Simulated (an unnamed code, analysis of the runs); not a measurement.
# Scatterers in a linear Se chain, part 3 of 5

Wanted: T(E), conductance and thermopower of the chain with each of a few defects.

unnamed code; DFT LDA, plane waves, PAW; relaxation of a chain's period (the session's first sound run).

So far, transmission at the energy nearest the Fermi level, one spin: step 4 (transmission between the leads, 14 atoms, defect one atom …) 2.97. Also channels at the energy nearest the Fermi level, one spin: step 3 (the perfect wire) 3.

## 6. Relaxing the junction, 16 atoms, defect HH set into the chain

This step: DFT LDA, plane waves, PAW; relaxation of a junction in a chain, ends held (unnamed code).

System of this step: linear Se chain, HH set into the chain. The cell holds 16 atoms: 14 Se and 2 H. Cell: a = 7.500 Å, b = 7.500 Å, c = 34.187 Å, α = 90.0°, β = 90.0°, γ = 90.0°. Regions: held atoms, 7 atoms (7 Se); free atoms, 9 atoms (7 Se and 2 H). Vacuum lies along a and b. The structure's axis is c.

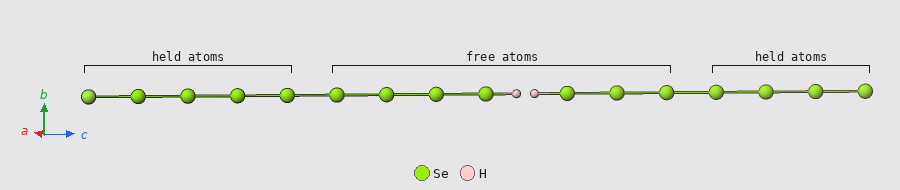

The cell of this step (selenium green, hydrogen pink). Some periodic images of atoms are drawn too.

9 atoms at the defect are free to relax, while 7 stay where the perfect chain has them, so that the ends still repeat as a lead.

The input, input.yaml:

```yaml
crystal:
  lattice:
    - [7.5, 0.0, 0.0]
    - [0.0, 7.5, 0.0]
    - [0.0, 0.0, 34.1871899415]
  atoms:
    - { symbol: Se, position: [0.5, 0.5, 0.0] }
    - { symbol: Se, position: [0.5, 0.5, 0.068321727] }
    - { symbol: Se, position: [0.5, 0.5, 0.136643454] }
    - { symbol: Se, position: [0.5, 0.5, 0.204965181] }
    - { symbol: Se, position: [0.5, 0.5, 0.273286907] }
    - { symbol: Se, position: [0.5, 0.5, 0.341608634] }
    - { symbol: Se, position: [0.5, 0.5, 0.409930361] }
    - { symbol: Se, position: [0.5, 0.5, 0.478252088] }
    - { symbol: Se, position: [0.5, 0.5, 0.590069639] }
    - { symbol: Se, position: [0.5, 0.5, 0.658391366] }
    - { symbol: Se, position: [0.5, 0.5, 0.726713093] }
    - { symbol: Se, position: [0.5, 0.5, 0.795034819] }
    - { symbol: Se, position: [0.5, 0.5, 0.863356546] }
    - { symbol: Se, position: [0.5, 0.5, 0.931678273] }
    - { symbol: H, position: [0.5, 0.5, 0.520212249] }
    - { symbol: H, position: [0.5, 0.5, 0.545075363] }
kpoints:
  mp_grid: { grid: [1, 1, 2] }
scf:
  occupations: { method: fermi_dirac, width: 0.05 }
hamiltonian:
  xc: lda
relax:
  constraints: [{ sites: [0, 1, 2, 3, 11, 12, 13] }]
  f_tol: 0.03
  max_steps: 40
```

On the command line:

```console
$ dft run input.yaml --threads 4 --pin off --max-ram 8192MiB --backend cpu --events-out ev --progress --plain --runs-dir out
```

Numbers of over 12 decimals in the logs are rounded to 6 here.

Output:

```text
[...]
Crystal: 16 atoms, lattice volume = 1923.029 Å³
Basis set: ecut = 420 eV, 37611 PW (Γ)
Bands: 136, of which v1, the nominal top of the filled ones, is band 113 counted from 1 (112 counted from 0)
Symmetry: 8 space group operations
[...]
k-points: 2
[...]
SCF iter   1: F=—  HF=-75383.161700 eV  |F-HF|=—  |Δ(HF+E_count)|=         —  Δρ=6.24e-3  dr2=7.81e0  ethr=1.77e-3  ⟨swp⟩=6.0  Hψ=1087  notcnv=0  defer=2
[...]
SCF iter   8: F=-75382.843657 eV  HF=-75382.843658 eV  |F-HF|=9.84e-7  |Δ(HF+E_count)|=   1.16e-5  Δρ=7.14e-6  dr2=2.88e-6  ethr=9.96e-9  ⟨swp⟩=4.0  Hψ=961  notcnv=0
SCF 1 converged in 8 iterations: F = -75382.843657 eV  dr2 = 2.88e-6
[...]
relax step   1: F+E_penalty+E_count = -75382.84365656 eV  Δ(F+E_penalty+E_count) = +0.000e0 eV  max|allowed force component| = 3.528e0 eV/Å  Δτ_max = 0.0000 Å  (8 SCF iters, dr2 threshold 2.25e-5 eV, accepted)
[...]
SCF iter   6: F=-75383.364507 eV  HF=-75383.364514 eV  |F-HF|=7.20e-6  |Δ(HF+E_count)|=   1.08e-5  Δρ=1.37e-5  dr2=9.94e-6  ethr=4.42e-8  ⟨swp⟩=3.0  Hψ=840  notcnv=0
SCF 2 converged in 6 iterations: F = -75383.364507 eV  dr2 = 9.94e-6
[...]
relax step   2: F+E_penalty+E_count = -75383.36450675 eV  Δ(F+E_penalty+E_count) = -5.209e-1 eV  max|allowed force component| = 1.336e0 eV/Å  Δτ_max = 0.1469 Å  (6 SCF iters, dr2 threshold 1.00e-4 eV, accepted)
SCF iter   1: F=—  HF=-75383.443136 eV  |F-HF|=—  |Δ(HF+E_count)|=         —  Δρ=1.02e-3  dr2=1.51e-1  ethr=1.22e-4  ⟨swp⟩=3.5  Hψ=508  notcnv=0  defer=16
[...]
SCF iter   6: F=-75383.436736 eV  HF=-75383.436747 eV  |F-HF|=1.09e-5  |Δ(HF+E_count)|=   1.05e-5  Δρ=1.32e-5  dr2=1.26e-5  ethr=4.42e-8  ⟨swp⟩=2.0  Hψ=823  notcnv=0
SCF 3 converged in 6 iterations: F = -75383.436736 eV  dr2 = 1.26e-5
[...]
relax step   3: F+E_penalty+E_count = -75383.43673599 eV  Δ(F+E_penalty+E_count) = -7.223e-2 eV  max|allowed force component| = 7.435e-1 eV/Å  Δτ_max = 0.0537 Å  (6 SCF iters, dr2 threshold 1.00e-4 eV, accepted)
[...]
relax step   4: F+E_penalty+E_count = -75383.48808219 eV  Δ(F+E_penalty+E_count) = -5.135e-2 eV  max|allowed force component| = 4.167e-1 eV/Å  Δτ_max = 0.0464 Å  (6 SCF iters, dr2 threshold 7.93e-5 eV, accepted)
[...]
relax step   5: F+E_penalty+E_count = -75383.50516040 eV  Δ(F+E_penalty+E_count) = -1.708e-2 eV  max|allowed force component| = 2.619e-1 eV/Å  Δτ_max = 0.0393 Å  (6 SCF iters, dr2 threshold 5.38e-5 eV, accepted)
[...]
relax step   6: F+E_penalty+E_count = -75383.50849263 eV  Δ(F+E_penalty+E_count) = -3.332e-3 eV  max|allowed force component| = 7.619e-2 eV/Å  Δτ_max = 0.0204 Å  (6 SCF iters, dr2 threshold 2.15e-5 eV, accepted)
SCF iter   1: F=—  HF=-75383.509591 eV  |F-HF|=—  |Δ(HF+E_count)|=         —  Δρ=1.38e-4  dr2=2.53e-3  ethr=2.90e-5  ⟨swp⟩=2.0  Hψ=446  notcnv=0  defer=16
[...]
SCF iter   7: F=-75383.509091 eV  HF=-75383.509091 eV  |F-HF|=2.10e-8  |Δ(HF+E_count)|=   8.69e-9  Δρ=5.64e-7  dr2=2.41e-8  ethr=4.42e-11  ⟨swp⟩=4.0  Hψ=779  notcnv=0
SCF 7 converged in 7 iterations: F = -75383.509091 eV  dr2 = 2.41e-8
relax step   7: F+E_penalty+E_count = -75383.50909085 eV  Δ(F+E_penalty+E_count) = -5.982e-4 eV  max|allowed force component| = 1.692e-2 eV/Å  Δτ_max = 0.0063 Å  (7 SCF iters, accepted)
SCF converged after 7 iterations
Free energy (F): -75383.509091 eV
[...]
Internal energy: -75383.399970 eV  (E = F + TS)
E sigma→0 (E₀):  -75383.454530 eV
Entropy (-TS):   -0.109121 eV (-6.820 meV/atom)
Fermi energy:    -3.107513 eV
[...]
--- Forces (eV/Å), atoms counted from 1 ---
  atom   1  Se    -0.00000000     0.00000000     0.09856771
  atom   2  Se    -0.00000000     0.00000000    -0.10337462
  atom   3  Se    -0.00000000     0.00000000    -0.17288126
  atom   4  Se     0.00000000     0.00000000    -0.62262810
  atom   5  Se     0.00000000     0.00000000     0.00244173
  atom   6  Se     0.00000000     0.00000000    -0.00127884
  atom   7  Se     0.00000000     0.00000000    -0.00008055
  atom   8  Se     0.00000000     0.00000000    -0.00245204
  atom   9  Se     0.00000000     0.00000000     0.00288653
  atom  10  Se     0.00000000     0.00000000     0.00147593
  atom  11  Se    -0.00000000     0.00000000    -0.00170175
  atom  12  Se    -0.00000000     0.00000000     0.34450627
  atom  13  Se     0.00000000     0.00000000     0.36820963
  atom  14  Se     0.00000000     0.00000000     0.08837210
  atom  15  H      0.00000000     0.00000000     0.01486021
  atom  16  H      0.00000000     0.00000000    -0.01691628
  max |Σ_I F_I| component: 6.66e-6 eV/Å
--- Relaxed structure (7 steps of the walk, 7 accepted, 0 SCFs on fresh bases) ---
  F+E_penalty+E_count = -75383.50909085 eV   max|allowed force component| = 1.692e-2 eV/Å
  atoms:
    - { symbol: Se, position: [0.5, 0.5, 0.0] }
    - { symbol: Se, position: [0.5, 0.5, 0.068321727] }
    - { symbol: Se, position: [0.5, 0.5, 0.136643454] }
    - { symbol: Se, position: [0.5, 0.5, 0.204965181] }
    - { symbol: Se, position: [0.5, 0.5, 0.272143] }
    - { symbol: Se, position: [0.5, 0.5, 0.338267] }
    - { symbol: Se, position: [0.5, 0.5, 0.404651] }
    - { symbol: Se, position: [0.5, 0.5, 0.470224] }
    - { symbol: Se, position: [0.5, 0.5, 0.597173] }
    - { symbol: Se, position: [0.5, 0.5, 0.662684] }
    - { symbol: Se, position: [0.5, 0.5, 0.729132] }
    - { symbol: Se, position: [0.5, 0.5, 0.795034819] }
    - { symbol: Se, position: [0.5, 0.5, 0.863356546] }
    - { symbol: Se, position: [0.5, 0.5, 0.931678273] }
    - { symbol: H, position: [0.5, 0.5, 0.521361] }
    - { symbol: H, position: [0.5, 0.5, 0.545990] }
```

Wall time 45 s (4 threads of Arm Neoverse V1, shared host); peak memory 2.5 GiB; 2.9 min of CPU time.

The steps of the relaxation:

| step | energy less that of the first step (eV) | largest force component (eV/Å) |
| --- | --- | --- |
| 1 | 0.0000 | 3.5276 |
| 2 | -0.5209 | 1.3363 |
| 3 | -0.5931 | 0.7435 |
| 4 | -0.6444 | 0.4167 |
| 5 | -0.6615 | 0.2619 |
| 6 | -0.6648 | 0.0762 |
| 7 | -0.6654 | 0.0169 |

The run keeps the 8 symmetry operations that it works with, so distortions that break them were not tested.

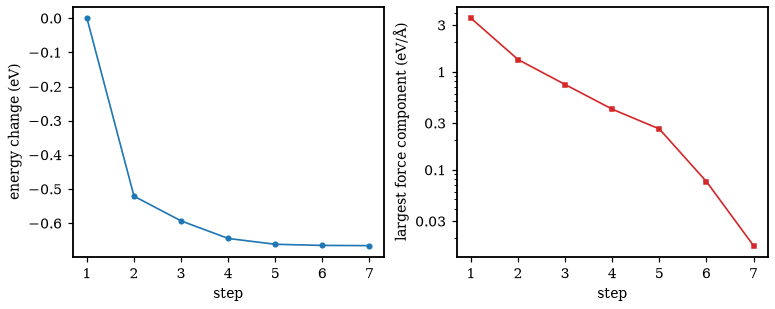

Energy and largest force along the relaxation.

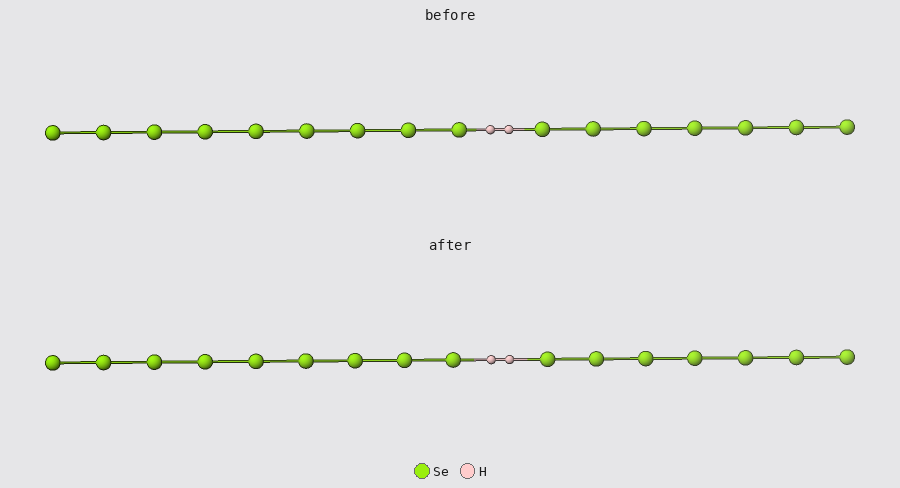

The structure before and after the relaxation, drawn at the same scale.

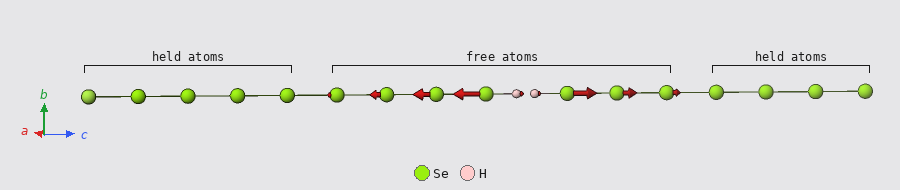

Displacements in the relaxation, exaggerated; the longest in the cell stands for 0.27 Å. Some periodic images of atoms are drawn too.

The atoms that moved most (Å):

```
atom     dx     dy      dz  length
 Se8  0.000  0.000  -0.274   0.274
 Se9  0.000  0.000   0.243   0.243
 Se7  0.000  0.000  -0.180   0.180
Se10  0.000  0.000   0.147   0.147
 Se6  0.000  0.000  -0.114   0.114
Se11  0.000  0.000   0.083   0.083
 H15  0.000  0.000   0.039   0.039
 Se5  0.000  0.000  -0.039   0.039
```

This step gave:

```yaml
energy_at_zero_smearing: -75383.4545 eV
```

The largest force component on a free atom ends at 0.017 eV/Å, under the limit of 0.03. The first H ends nearest to Se at 1.75 Å.

## 7. The open system, 16 atoms, defect HH set into the chain

This step: DFT LDA, plane waves, PAW; transmission of a junction in a chain (unnamed code).

The transmission is computed for this geometry in the same way.

The input, input.yaml:

```yaml
crystal:
  lattice:
    - [7.5, 0.0, 0.0]
    - [0.0, 7.5, 0.0]
    - [0.0, 0.0, 34.1871899415]
  atoms:
    - { symbol: Se, position: [0.5, 0.5, 0.0] }
    - { symbol: Se, position: [0.5, 0.5, 0.068321727] }
    - { symbol: Se, position: [0.5, 0.5, 0.136643454] }
    - { symbol: Se, position: [0.5, 0.5, 0.204965181] }
    - { symbol: Se, position: [0.5, 0.5, 0.2721430205] }
    - { symbol: Se, position: [0.5, 0.5, 0.338266772] }
    - { symbol: Se, position: [0.5, 0.5, 0.4046512973] }
    - { symbol: Se, position: [0.5, 0.5, 0.4702235482] }
    - { symbol: Se, position: [0.5, 0.5, 0.5971729852] }
    - { symbol: Se, position: [0.5, 0.5, 0.6626842002] }
    - { symbol: Se, position: [0.5, 0.5, 0.7291316281] }
    - { symbol: Se, position: [0.5, 0.5, 0.795034819] }
    - { symbol: Se, position: [0.5, 0.5, 0.863356546] }
    - { symbol: Se, position: [0.5, 0.5, 0.931678273] }
    - { symbol: H, position: [0.5, 0.5, 0.5213608252] }
    - { symbol: H, position: [0.5, 0.5, 0.5459895743] }
kpoints:
  mp_grid: { grid: [1, 1, 4] }
scf:
  occupations: { method: fermi_dirac, width: 0.05 }
hamiltonian:
  xc: lda
output:
  transmission:
    e_range: [-2, 2]
    de: 0.035
    kmesh: [1, 1]
    reduced_basis: true
    leads: [[13, 0]]
  dos: { projected: true, e_range: [-4, 3] }
  write_potential: true
  write_density: true
  volumetric_format: npy
```

Output:

```text
[...]
Crystal: 16 atoms, lattice volume = 1923.029 Å³
Basis set: ecut = 420 eV, 37611 PW (Γ)
Bands: 136, of which v1, the nominal top of the filled ones, is band 113 counted from 1 (112 counted from 0)
Symmetry: 8 space group operations
[...]
k-points: 3 of 4 (time reversal used)
[...]
SCF iter   1: F=—  HF=-75383.671447 eV  |F-HF|=—  |Δ(HF+E_count)|=         —  Δρ=5.52e-3  dr2=5.14e0  ethr=1.77e-3  ⟨swp⟩=6.0  Hψ=1561  notcnv=0  defer=9
[...]
SCF iter  12: F=-75383.415886 eV  HF=-75383.415886 eV  |F-HF|=7.90e-8  |Δ(HF+E_count)|=   5.84e-8  Δρ=1.25e-6  dr2=9.50e-8  ethr=4.42e-11  ⟨swp⟩=11.0  Hψ=1443  notcnv=0
SCF 1 converged in 12 iterations: F = -75383.415886 eV  dr2 = 9.50e-8
[...]
transmission: 43 of 258 steps passed
transmission: 86 of 258 steps passed
[...]
transmission: 258 of 258 steps passed
[...]
SCF converged after 12 iterations
Free energy (F): -75383.415886 eV
[...]
Internal energy: -75383.267952 eV  (E = F + TS)
E sigma→0 (E₀):  -75383.341919 eV
Entropy (-TS):   -0.147934 eV (-9.246 meV/atom)
Fermi energy:    -3.122933 eV
[...]
--- Band table (eV) ---
  k-point 0: bands = [... 109 lower, -3.5942, -3.5942, -3.1878, -3.1878, -2.7479, -2.7121, -2.7121, -2.3552, ... 19 higher]
  k-point 1: bands = [... 109 lower, -3.6186, -3.6186, -3.1999, -3.1595, -3.1595, -2.7372, -2.7372, -2.3374, ... 19 higher]
  k-point 2: bands = [... 109 lower, -3.6674, -3.6423, -3.6423, -3.1308, -3.1308, -2.7632, -2.7632, -2.3200, ... 19 higher]
--- Transmission ---
  basis      : 497 plane waves across, 43 finite elements along
  points     : 1, standing for a mesh of 1 x 1
[...]
filled         : 18.1 meV under the level at which it is neutral
    channels       : 3.000000e0 a spin
[...]
junction   : crystal 0 to crystal 0, 0.47 to 32.32 Å
    transmission   : 8.675415e-1 a spin
[...]
conductance    : 1.1947e14 S/m² at 300 K (1.1946e14 on every other energy)
[...]
resistance     : 5.9506e-3 Ω µm² beyond half of each lead's own
```

Elapsed: 57 s, on 4 threads; peak memory 2.9 GiB; 3.6 min of CPU time.

Numbers from this step:

```
energy at zero smearing                                      : -75383.3419 eV
transmission at the energy nearest the Fermi level, one spin : 0.8675
step of the lead's Hamiltonian                               : 42 meV
conductance of the junction                                  : 0.8673 G₀
```

The transmission, one spin by energy, zero at the Fermi level:

```csv
energy (eV),"transmission, one spin"
-2.000,0.916
-1.790,0.909
-1.615,0.901
-1.405,0.891
-1.195,0.881
-0.985,0.872
-0.810,0.866
-0.600,0.862
-0.390,0.862
-0.215,0.864
-0.005,0.868
0.205,0.861
0.415,0.839
0.590,0.819
0.800,0.808
1.010,0.934
1.185,0.757
1.395,0.758
1.605,0.760
1.815,0.765
```

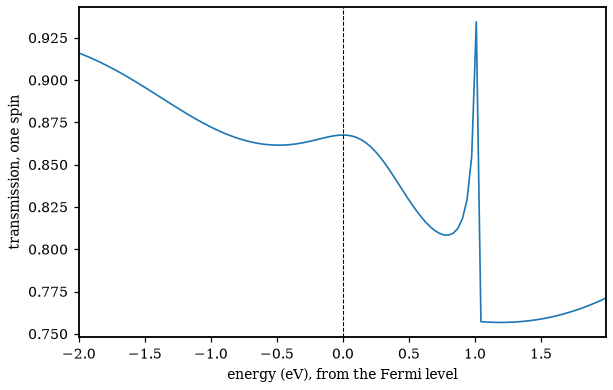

Transmission, one spin against energy.

The open channels of the lead, one spin by energy, zero at the Fermi level:

```
energy (eV)  open channels of the lead, one spin
    -2.0000                                    3
    -1.7550                                    3
    -1.5100                                    3
    -1.2650                                    3
    -0.9850                                    3
    -0.7400                                    3
    -0.4950                                    3
    -0.2500                                    3
    -0.0050                                    3
     0.2400                                    3
     0.4850                                    3
     0.7650                                    3
     1.0100                                    3
     1.2550                                    1
     1.5000                                    1
     1.7450                                    1
```

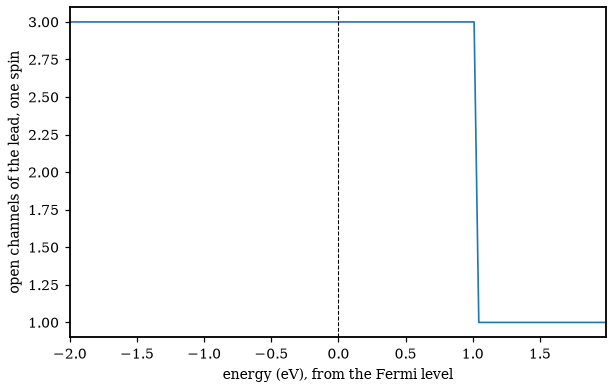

Open channels of the lead, one spin against energy.

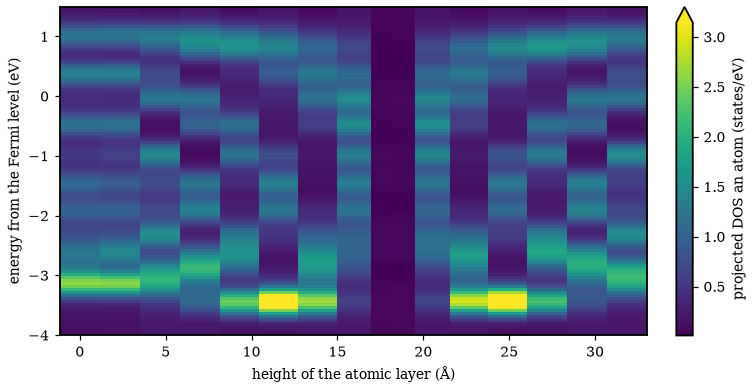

Projected DOS an atom over height of the atomic layer and energy from the Fermi level. Layers: Se Se Se Se Se Se Se Se H H Se Se Se Se Se Se (hydrogen named only where alone); broadened by a Gaussian of 0.15 eV, since few k-points sample the long cell.

The conductance is 0.867 G₀, with 3 channels a spin open in the lead. The lead's Hamiltonian steps by 42.0 meV, which the program calls too much for a lead.

## 8. Conductance and thermopower from T(E), 16 atoms

This step: Landauer integrals over the computed T(E), interpolated linearly between its energies (analysis of the runs above).

Numbers from this step:

```yaml
conductance_at_300_k_interpolated_from_t_e: 0.8673 G₀
thermopower_at_300_k: 0.01710 μV/K
lorenz_number_over_l0: 0.9985
```

T(E) held rigid; rough near sharp steps of T(E). The conductance at 300 K by shift of the leads' level:

```csv
shift of the leads' level (eV),conductance at 300 K (G₀)
-1.6,0.900
-1.4,0.891
-1.2,0.881
-1.0,0.872
-0.8,0.866
-0.6,0.862
-0.4,0.862
-0.2,0.865
0.0,0.867
0.2,0.861
0.4,0.841
0.6,0.819
0.8,0.810
1.0,0.848
1.2,0.757
1.4,0.758
1.6,0.760
```

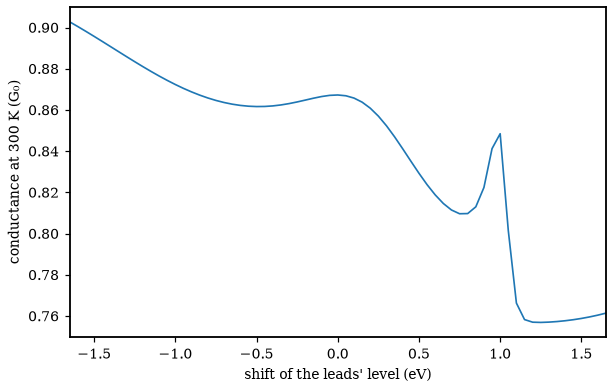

Conductance at 300 K against shift of the leads' level.

T(E) held rigid; rough near sharp steps of T(E). Table of thermopower at 300 K by shift of the leads' level:

```csv
shift of the leads' level (eV),thermopower at 300 K (μV/K)
-1.6,0.376
-1.4,0.406
-1.2,0.391
-1.0,0.325
-0.8,0.218
-0.6,0.0837
-0.4,-0.0622
-0.2,-0.153
0.0,0.0171
0.2,0.576
0.4,1.03
0.6,0.816
0.8,-0.307
1.0,3.33
1.2,0.171
1.4,-0.0860
1.6,-0.175
```

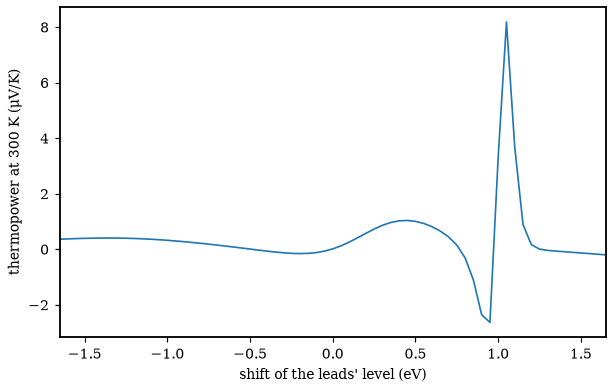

Thermopower at 300 K against shift of the leads' level.

The two levels move by half the bias each and T(E) is held rigid. Current from the zero-bias T(E) against bias:

```csv
bias (V),current from the zero-bias T(E) (μA)
0.000,0
0.100,6.72
0.200,13.4
0.300,20.1
0.400,26.8
0.500,33.5
0.600,40.2
0.700,46.8
0.800,53.4
0.900,60.0
1.000,66.6
1.100,73.1
1.200,79.6
1.300,86.1
1.400,92.6
1.500,99.1
1.600,106
1.700,112
1.800,119
1.900,125
2.000,132
```

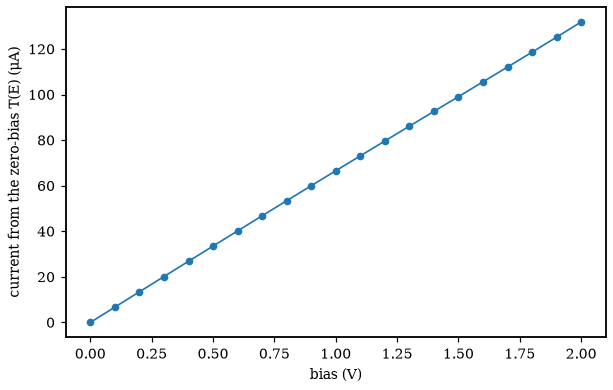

Current from the zero-bias T(E) against bias.

The thermopower is 0.0171 μV/K. The Lorenz ratio is 1.00, where the Wiedemann-Franz law gives 1. Moving the level by up to 0.1 eV either way gives -0.12 to 0.26 μV/K.

(Continued in part 4 of 5.)

[Logs are printed without paths, hosts, clocks, repeated set-up lines and the standing remarks that a program may print on its own settings, such as how far it seeks lower states.]

[Hosts, paths, dates, database ids (printed as entryN), source tags and the programs' standing remarks are cut or masked in the printed files.]
